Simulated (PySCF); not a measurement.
# FCI/STO-3G run of CS2 (SMILES S=C=S)

Aim: the vertical ionisation energy of CS2 at FCI/STO-3G, from 2 runs. 

The results are computed with PySCF 2.14.0.

8 further runs of the same task are left out: 1 that didn't finish, 7 set aside as unsound or not needed.

## 1. The molecule

CS2 has 3 atoms, charge 0, and is taken as a singlet. SMILES: `S=C=S`. Geometry: relaxed at PBE0-D4/def2-TZVP.

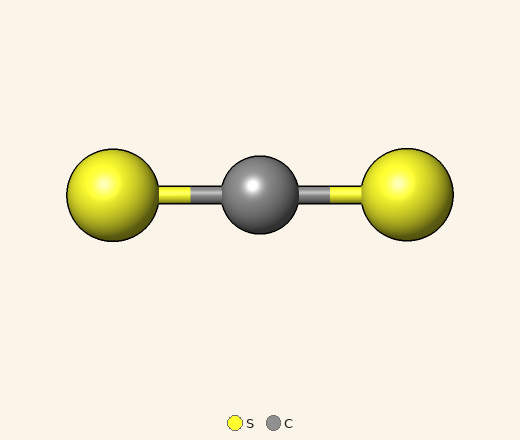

Viewed from a chosen angle; sulfur yellow, carbon grey.

## 2. The energy at FCI/STO-3G

File job.py:

```python
# S=C=S
from pyscf import gto, mcscf
from pyscf import fci

mol = gto.M(
    atom='''
S      2.564358    -0.294797     1.377799
C      0.000000     0.000000     0.000000
S     -2.564358     0.294797    -1.377799
''',
    basis='sto-3g',
    unit='bohr',
    max_memory=1860,
    spin=0,
    verbose=3,
)

mf = mol.RHF()
mf.conv_tol = 1e-10
mf.kernel()
if not mf.converged:
    mf = mf.newton().run(mf.mo_coeff, mf.mo_occ)

cas = mcscf.CASCI(mf, mf.mo_coeff.shape[-1] - 11, (mol.nelec[0] - 11, mol.nelec[1] - 11))  # full CI above the frozen core
cas.fcisolver = fci.direct_spin0.FCI(mol)  # even spin states alone
cas.kernel()
print('<S^2> = %.4f' % cas.fcisolver.spin_square(cas.ci, cas.ncas, cas.nelecas)[0])
e_tot = cas.e_tot
print('E(%s) = %.9f' % ('FCI', e_tot))
```

On the command line:

```console
$ OMP_NUM_THREADS=1 python job.py
```

The program printed:

```text
converged SCF energy = -823.723308298143
CASCI E = -823.902525498745  E(CI) = -47.6511684216068  S^2 = 0.0000000
<S^2> = 0.0000
E(FCI) = -823.902525499
```

Wall time 4.5 s (1 thread of Arm Neoverse V1, shared host); peak memory 0.17 GiB.

## 3. The doublet cation

File mol.xyz:

```xyz
3
CS2
S      1.357000    -0.156000     0.729100
C      0.000000     0.000000     0.000000
S     -1.357000     0.156000    -0.729100
```

File job.py:

```python
from pyscf import gto, scf, mcscf

mol = gto.M(
    atom='mol.xyz',
    basis='sto-3g',
    charge=1,
    spin=1,
    max_memory=1860,
    verbose=3,
)

mf = scf.ROHF(mol)
mf.conv_tol = 1e-10
mf.kernel()
if not mf.converged:
    mf = mf.newton().run(mf.mo_coeff, mf.mo_occ)

cas = mcscf.CASCI(mf, mf.mo_coeff.shape[-1] - 11, (mol.nelec[0] - 11, mol.nelec[1] - 11))  # full CI above the frozen core
cas.fix_spin_(ss=0.75)
cas.kernel()
etot = cas.e_tot
print('E = %.10f Eh' % etot)
```

On the command line:

```console
$ OMP_NUM_THREADS=1 python job.py
```

The program printed:

```text
converged SCF energy = -823.49509759657
CASCI E = -823.691236279636  E(CI) = -47.4353545383517  S^2 = 0.7500000
E = -823.6912362796 Eh
```

Run time: 9.9 s. Hardware: 1 thread of Arm Neoverse V1, shared host; peak memory 0.2 GiB.

## 4. Outcome

Level: FCI/STO-3G, 11 core orbitals frozen.

| quantity | value |
| --- | --- |
| singlet CS2: total energy | -823.90253 Eh |
| singlet CS2: dipole moment (Hartree–Fock density) | 0.00 D |
| singlet CS2: HOMO energy (Hartree–Fock orbitals) | -6.34 eV |
| singlet CS2: LUMO energy (Hartree–Fock orbitals) | 6.62 eV |
| singlet CS2: HOMO–LUMO gap (Hartree–Fock orbitals) | 12.96 eV |
| singlet CS2: correlation energy (11 core orbitals frozen) | -179.2 mEh |
| doublet cation: total energy | -823.69124 Eh |
| doublet cation: correlation energy (11 core orbitals frozen) | -196.1 mEh |
| vertical ionisation energy (to the doublet cation) | 5.749 eV |

What this shows: Removing an electron at fixed nuclei costs 5.75 eV (555 kJ/mol). In a minimal basis such a difference can be off by several eV, whatever the method. Mulliken charges (doublet cation) of the mean-field density run from -0.20 on C2 to +0.60 on S1; they depend strongly on the basis.
